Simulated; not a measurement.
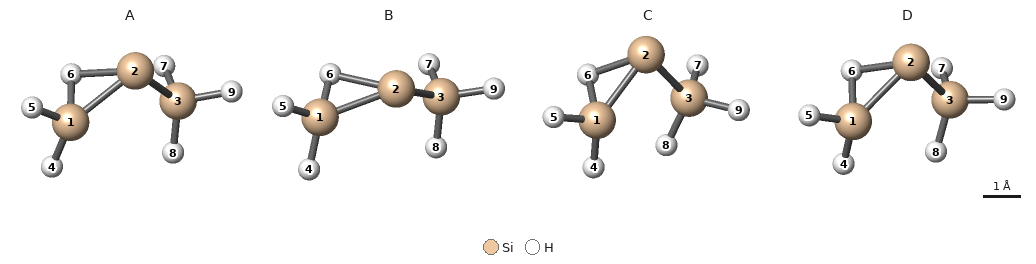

4 geometries from one relaxation of Si3H6, in shuffled order. Style: ball-and-stick. Shown at a tilt.

The run prepares an end point of a later path (hydrogen shift) calculation, from a guessed geometry.

Theory: RKS PBE0-D4/def2-SVP. (no spin polarisation; force threshold 0.02 eV/Å; at most 50 steps)

**Put them in the order of the run, from the start to the converged end.**

B, A, D, C. They are steps 0, 3, 7, 17, at +1.435 eV, +0.134 eV, +0.022 eV relative to the last. After 15 accepted moves (17 points after the start) the energy has fallen by 1.435 eV. Largest force component: 2.9 eV/Å at the start, 0.018 eV/Å at the end. The line search rejected the trial steps at points 6, 14 of the run. Si2 moves most after the best rigid fit: 0.97 Å. Largest moves by element: Si 0.97 Å, H 0.81 Å. Near-neighbour distances that change, for instance: Si1–H6 1.440 → 1.642 Å, Si2–H6 1.944 → 1.819 Å, Si2–Si3 2.296 → 2.394 Å, Si1–H4 1.470 → 1.499 Å. Bond angles that change, for instance: Si1–Si2–Si3 121.5° → 90.2°, H4–Si1–H6 135.6° → 107.2°, Si2–Si1–H4 120.6° → 129.7°. Groups turn about Si2–Si3 by about 55°. Cost: 28 s on 2 threads of Arm Neoverse V1, with other jobs on the host, peak memory 0.16 GiB.
